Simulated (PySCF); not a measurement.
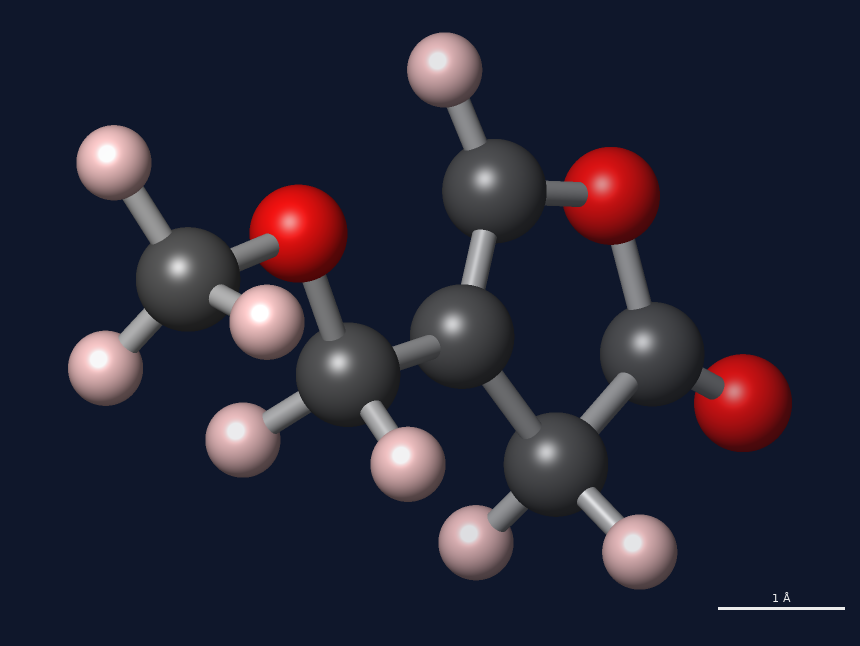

The picture shows a molecular structure as a ball-and-stick model. Every bond is drawn as one stick, whatever its order. Colours: carbon dark grey, oxygen red, hydrogen pink.

Geometry: a frame of a GFN2-xTB molecular-dynamics simulation, not a minimum.

Q: What is the molecular formula?

A: C₆H₈O₃, 17 atoms: 6 carbon, 8 hydrogen and 3 oxygen.

Q: Describe its rings.

A: Independent rings (smallest set): 1 of 5 members.

Q: How many bonds of each kind are drawn?

A: 8 C–H, 5 C–O, 4 C–C.

Run time: the PBE0/pcSseg-1 NMR shielding run behind this (17 atoms in its input) took 85 s of wall time on one thread (processor not recorded).
